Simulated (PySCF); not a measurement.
**C4H9FOSi (SMILES FC[C@H]1CC[SiH2]O1): density, localisation and related maps**

| atom | x (Å) | y (Å) | z (Å) |
| --- | --- | --- | --- |
| F | 2.8330 | -0.9544 | 0.1452 |
| C | 2.1179 | 0.2154 | 0.1137 |
| C | 0.7156 | -0.0348 | -0.4358 |
| C | -0.1395 | -0.9164 | 0.4811 |
| C | -1.6023 | -0.6406 | 0.1345 |
| Si | -1.5343 | 1.2052 | -0.3396 |
| O | 0.0847 | 1.2136 | -0.5959 |
| H | 2.6621 | 0.9149 | -0.5277 |
| H | 2.0755 | 0.6001 | 1.1375 |
| H | 0.8079 | -0.5056 | -1.4246 |
| H | 0.0502 | -0.6211 | 1.5155 |
| H | 0.1359 | -1.9647 | 0.3661 |
| H | -1.9083 | -1.2516 | -0.7152 |
| H | -2.2550 | -0.8947 | 0.9654 |
| H | -1.8264 | 2.1253 | 0.7533 |
| H | -2.2248 | 1.5182 | -1.5849 |

Geometry: GFN2-xTB.

All numbers below come from wB97X-D/def2-SVPD, SCF density, gas phase (PySCF 2.14.0).

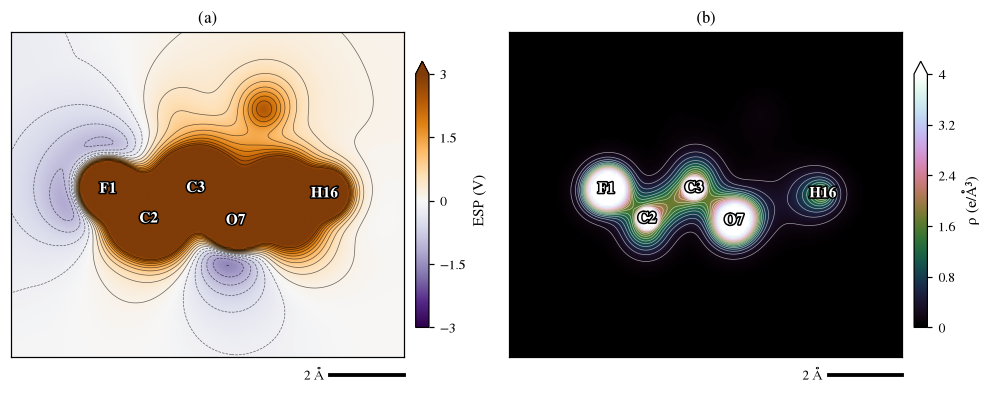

Figure 1. (a) molecular electrostatic potential; (b) total electron density on the plane of atoms C2, C3 and O7.

What does the map show?

Answer.
- Atoms in the plane: F, C, O and H.
- C–F (1.37 Å): the density is about 2.1 e/Å³ at the midpoint, with its minimum of 1.6 e/Å³ about 0.5 Å from C.
- C–O (1.41 Å): ρ at the midpoint is about 2.1 e/Å³, with its minimum of 1.7 e/Å³ about 0.5 Å from C.
- C–C (1.53 Å): ρ is about 1.7 e/Å³ halfway.
- In this plane, outside the dense part of the molecule, the potential is most negative (−1.6 V) near O7.

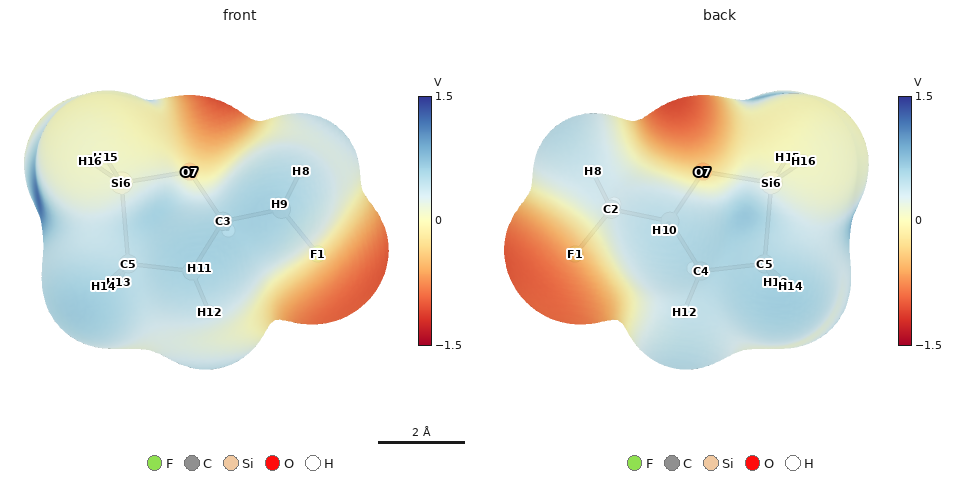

Figure 2. The electrostatic potential painted on the density surface at 0.001 e/bohr³, seen from the front and from behind; red is negative and blue positive.

Which sites attract a positive test charge, and which a negative one?

Answer. A positive charge is drawn to the negative regions and a negative charge to the positive ones. The most negative region (about −1.0 V) lies over F1 and O7, the most positive (about +1.1 V) over Si6.

How polar is the molecule by this calculation?

Answer. Its dipole moment is 1.76 D.

Run time: the TDDFT wB97X-D/def2-SVPD run behind this (16 atoms in its input) took 90 s of wall time on one thread of Arm Neoverse N1, with a peak memory of 0.91 GiB. The host was shared with other jobs.
